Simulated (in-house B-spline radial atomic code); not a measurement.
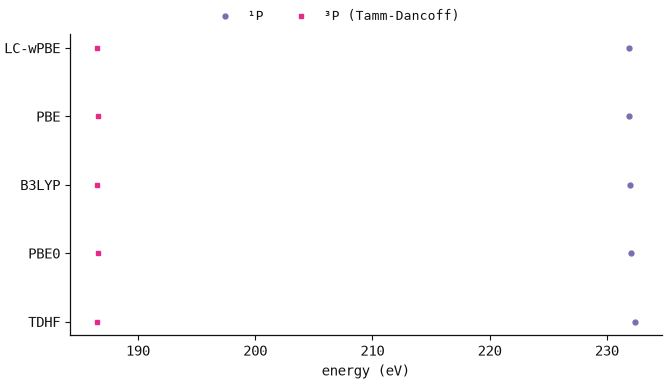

The closed-shell system Ds³²⁺, [Xe] 4f14 5d10. All runs are linear response, non-relativistic, without spin-orbit coupling, computed with an in-house B-spline radial code. The plot shows the lowest ¹P (full response) and ³P (Tamm-Dancoff) excitations, 5d→5f, by B3LYP, LC-wPBE, PBE, PBE0 and TDHF.

### How do the methods compare?

The ¹P energy runs from 231.9 eV (LC-wPBE) to 232.4 eV (TDHF), the ³P energy from 186.5 eV (B3LYP) to 186.6 eV (PBE0). The gap between the two (full singlet less Tamm-Dancoff triplet) is smallest for PBE (45.4 eV) and largest for TDHF (45.8 eV). Relativity, absent here, matters at this nuclear charge. Spin-orbit splitting, absent here, is large and would split and mix these terms.

Timing: 5 timed runs behind this needed 3.6 to 5.8 s of wall time each (median 4.7 s), on one thread of Intel Xeon Platinum 8259CL (Skylake/Cascade Lake). The hosts were shared with other jobs, which can slow a run.
